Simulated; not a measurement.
# Emission and its phonon sideband, S = 20.8

A model of a colour centre with displaced harmonic modes; the modes are chosen for illustration and stand for no material. The left panel shows four vibrations and how strongly an electronic transition excites each, the right one the spectrum that follows at 200 K. The transition without any vibration lies at 3.810 eV (dashed).

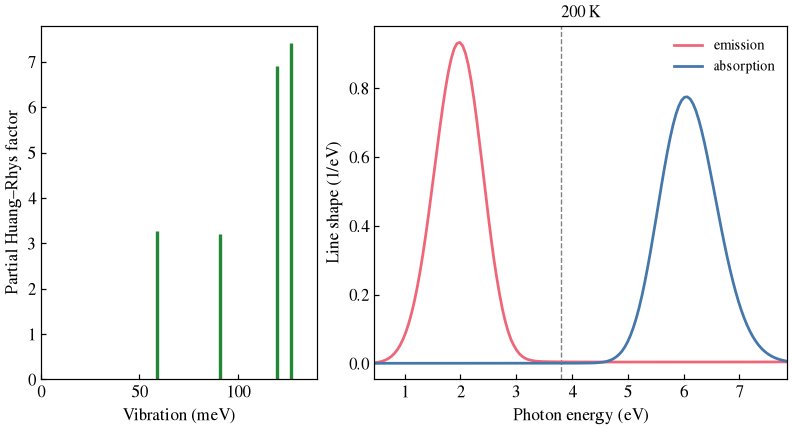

The Huang–Rhys factors add up to 20.80, the mean number of quanta that the transition leaves behind at low temperature. The mode at 127.1 meV carries the largest part of the relaxation energy, which is 2.26 eV in all. At absolute zero the zero-phonon line has a share exp(−20.80) = 9.3 × 10⁻¹⁰ of the line shape, before the factor of the photon energy that emission and absorption add, so the spectrum is all sideband. Emission peaks at 1.988 eV and absorption at 6.068 eV, on either side of the zero-phonon line.

Unless a measurement is named, the values are calculated.

The run (sum-sidebands (post-processing)) took 2 s on 1 thread of Arm Neoverse N1, shared host.
